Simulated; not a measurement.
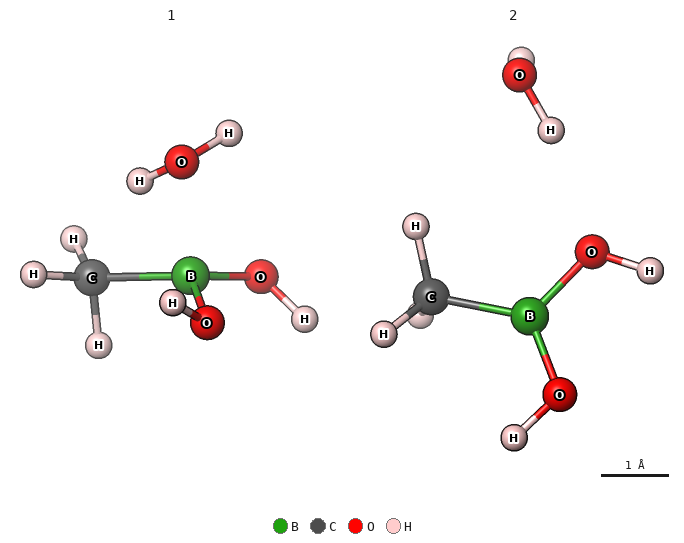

Two geometries of CH7BO3 (started from a transition state, displaced along its imaginary mode), drawn at one scale. One is the start of a relaxation, the other its converged end. A ball-and-stick model, seen at a tilt.

These are results of an electronic-structure code, RKS PBE0-D4/def2-TZVP, not measurements. Settings: force threshold 0.005 eV/Å; at most 200 steps.

> Which geometry has the lower energy?

Structure 2 is the relaxed one. The energy falls by 174.5 kJ/mol in 52 accepted moves (66 points after the start). Largest force component: 8.5 eV/Å at the start, 0.0032 eV/Å at the end. The line search rejected the trial steps at points 8, 17, 20, 23, 27, 34, 35, 41 and more of the run. The forces were under the threshold at step 55, but the run went on from there. The largest move after the best rigid fit is that of an H atom, 2.37 Å. Largest moves by element: H 2.37 Å, O 1.47 Å, B 0.63 Å, C 0.48 Å. Near-neighbour distances that change, for instance: B–H 1.623 → 4.078 Å, B–O 1.778 → 3.668 Å, H–O 0.854 → 0.959 Å, B–C 1.629 → 1.566 Å. Among the angles between lasting bonds that change: B–C–H 93.4° → 113.0°, B–C–H 122.9° → 109.5°, H–O–H 112.9° → 104.9°. The run took 89 s on 8 threads of Arm Neoverse V2, on a shared host.
